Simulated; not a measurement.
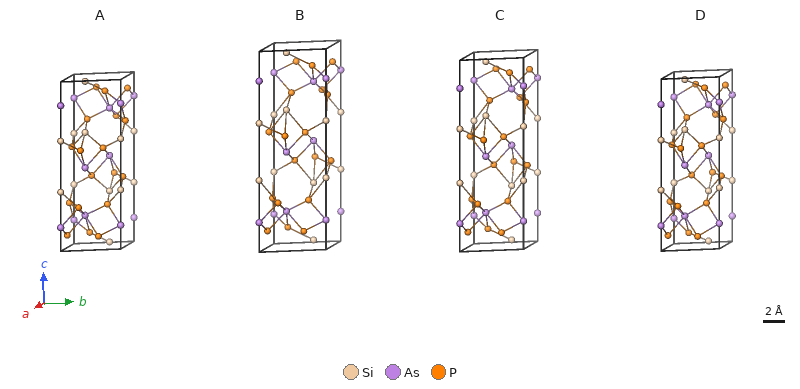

4 geometries from one relaxation of crystalline SiAsP3 (built on the NaNbO3-148 type type), in shuffled order. A ball-and-stick model of the conventional cell (3 times the calculation's cell), seen slightly off an axis. Lengths and directions refer to the drawn axes.

These are results of DFT, PBEsol, plane waves, PAW, not measurements. Set-up: plane-wave cutoff 420 eV; k-point mesh 4 × 4 × 4; occupations fermi dirac; smearing width 0.03 eV; no spin polarisation; cell and atoms relaxed; force threshold 0.01 eV/Å; at most 120 steps.

Order the frames from highest to lowest energy.

B, C, D, A. They are steps 0, 1, 3, 13, at +791 meV per atom, +438 meV per atom, +26.5 meV per atom relative to the last. The largest moves relative to the cell, 0.41 Å, are those of P atoms. Largest moves by element: P 0.41 Å, Si 0.14 Å, As 0.12 Å. The volume changes by −31.9 %, with a = b 6.769 → 6.078 Å (−10.2 %), c 19.487 → 16.451 Å (−15.6 %). Among the contacts that change: P–Si 3.059 → 2.375 Å, P–Si 2.959 → 2.337 Å, As–P 2.713 → 2.598 Å, As–P 2.404 → 2.432 Å. Bond angles that change, for instance: P–As–P 78.1° → 88.1°, As–P–As 101.9° → 91.9°, P–As–P 98.7° → 90.4°. The space group stays R-3 (No. 148). Over 11 accepted moves (13 points after the start) the energy falls by 791 meV per atom. Largest force component: 1 eV/Å at the start, 0.00089 eV/Å at the end. Pressure: −11.12 GPa at the start and 0.02 GPa at the end. The SCF was repeated twice at an unchanged geometry on a basis and grid sized afresh for the cell, which shifted the energy by 0.5 meV per atom at most.

The PBEsol relaxation behind this (10 atoms in its input) needed 34 s of wall time on 4 threads of Intel Xeon Platinum 8175M (Skylake/Cascade Lake), with a peak memory of 0.82 GiB. The command was `dft run input.yaml --threads 4 --pin off --max-ram 4608MiB --backend cpu --events-out ev --progress --plain --runs-dir out`. The host was shared, and the program was a development build.
